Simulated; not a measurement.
## Run report: Al4P4C, single-point calculation (part 1 of 2)

System: Al4P4C (slab, 9 atoms in the cell).
Method: DFT, PBE, dispersion d3bj, plane waves, PAW, PAW set soft_1, spin-polarised.

Some settings of this run were made unusual or wrong on purpose. Figures and captions count atoms from 1; the log counts them from 0 in places.

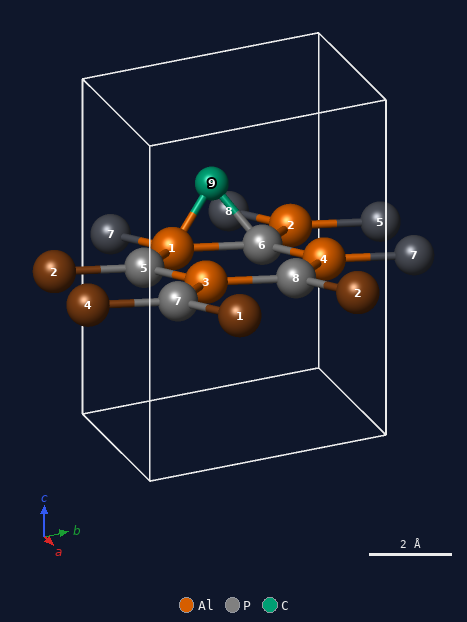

Figure 1. The input geometry (ball-and-stick view of the cell of the calculation, with the vacuum cut short, seen slightly off an axis; neighbours outside the cell are drawn fainter; atoms are numbered from 1 in the order of the input). Near neighbours in the crystal (not all of them lie inside the picture): Al has 1 C at 1.95 Å and 3 P at 2.27 Å; Al has 3 P at 2.27 Å; P has 3 Al at 2.27 Å; P has 3 Al at 2.27 Å and 1 C at 1.96 Å; C has 1 Al at 1.95 Å and 1 P at 1.96 Å.

## Outcome

| quantity | value |
| --- | --- |
| outcome | converged |
| electrons treated | 36 |
| free energy | −5389.2278 eV |
| Fermi energy | −2.126 eV |
| gap on the k-point mesh | none (metallic) |
| net moment of the cell | 0.24 μB |
| integrated absolute moment | 0.62 μB |
| largest force (length of the vector) | 2.872 eV/Å |
| hardware | 1 thread of Intel Xeon @ 2.50GHz (Skylake/Cascade Lake), 32 GiB of memory available, shared host |
| wall time | 17 s |
| peak memory | 0.36 GiB |

This input holds a deliberate fault: a cutoff far too low (`basis.ecutwfc`). The plane-wave basis is far from complete, so energies, forces and above all the stress are wrong. The program still converged, but the numbers can't be taken as results for the intended system. Warnings of the run: the cutoff is below the recommended one; the density in the vacuum is higher than it should be, so vacuum levels may be off.

## The input
```yaml
crystal:
  lattice:
    - [7.8526127761, -1.0e-10, 0.0]
    - [-3.926306388, 6.8005621502, 0.0]
    - [0.0, 0.0, 15.5087561536]
  atoms:
    - { symbol: Al, position: [0.1666666667, 0.3333333333, 0.2584834086] }
    - { symbol: Al, position: [0.1666666667, 0.8333333333, 0.2584834086] }
    - { symbol: Al, position: [0.6666666667, 0.3333333333, 0.2584834086] }
    - { symbol: Al, position: [0.6666666667, 0.8333333333, 0.2584834086] }
    - { symbol: P, position: [0.3333333333, 0.1666666667, 0.2579188144] }
    - { symbol: P, position: [0.3333333333, 0.6666666667, 0.2579188144] }
    - { symbol: P, position: [0.8333333333, 0.1666666667, 0.2579188144] }
    - { symbol: P, position: [0.8333333333, 0.6666666667, 0.2579188144] }
    - { symbol: C, position: [0.1666666667, 0.5, 0.3517543875], spin: 2.0 }
basis:
  ecutwfc: "80 eV"
kpoints:
  mp_grid: { grid: [6, 6, 1] }
hamiltonian:
  xc: pbe
  pseudopotentials: { kind: paw, paw: { folder: soft_1 } }
  dispersion: d3bj
scf:
  occupations: { method: gaussian, width: 0.05 }
  max_iter: 80
output:
  forces: true
  eigenvalues: true
magnetization:
  spin_polarized: true
efield:
  axis: 3
  dipole_correction: true
  ramp_width: 0.04
```

Launched with:
```bash
dft run input.yaml --threads 1 --pin off --max-ram 3072MiB --backend cpu --events-out ev --progress --plain --runs-dir out
```

## Log
```
Warning: basis.ecutwfc = 80 eV is below the records' recommended 420 eV, and the density's cutoff is lower with it unless basis.ecutrho_ratio is high enough to keep the records' density cutoff: compare with a run at a higher cutoff
Engine: dft, x86_64-unknown-linux-gnu
Pseudopotentials: kind: paw
Pseudopotential: Al, paw, valence charge 3, recommended cutoff 420 eV (normal), [file]
Pseudopotential: P, paw, valence charge 5, recommended cutoff 420 eV (normal), [file]
Pseudopotential: C, paw, valence charge 4, recommended cutoff 420 eV (normal), [file]
Functional definition: PBE
  parameter kappa = 0.804
  parameter beta = 0.06672455060314922
  exchange = pbe_x(kappa = kappa, mu = beta*pi^2/3)
  correlation = pbe_c(beta = beta)
Crystal: 9 atoms, lattice volume = 828.201 Å³
Basis set: ecut = 80 eV, 1355 PW (Γ), exchange–correlation on 48×48×96 points (8 copies of the dense FFT grid, shifted against one another)
Bands: 28, of which v1, the nominal top of the filled ones, is band 18 counted from 1 (17 counted from 0)
Symmetry: 1 space group operations
k-points: 20 of 36 (time reversal used)
Non-local potential: Al, projectors of the file, l = 0: 2, l = 1: 2, l = 2: 1
Non-local potential: P, projectors of the file, l = 0: 2, l = 1: 2, l = 2: 1
Non-local potential: C, projectors of the file, l = 0: 2, l = 1: 2, l = 2: 1
PAW form: soft (Blöchl's): semilocal exchange-correlation on the pseudo side does not see the compensation charge
PAW one-centre angular grid: Al, 110 points (default); XC on 64 Gauss nodes
PAW one-centre angular grid: P, 110 points (default); XC on 64 Gauss nodes
PAW one-centre angular grid: C, 110 points (default); XC on 64 Gauss nodes
Initial density: superposition of atomic densities (neutral atoms: chi_scale 0, normalization atom)
Starting moments: Σ|m| = 2 μB on 1 of 9 sites
Initial wavefunctions: pseudopotential atomic-orbital guess
Functional: x = pbe(κ = 0.804, μ = 0.2195149727645171), c = pbe(β = 0.06672455060314922)
```
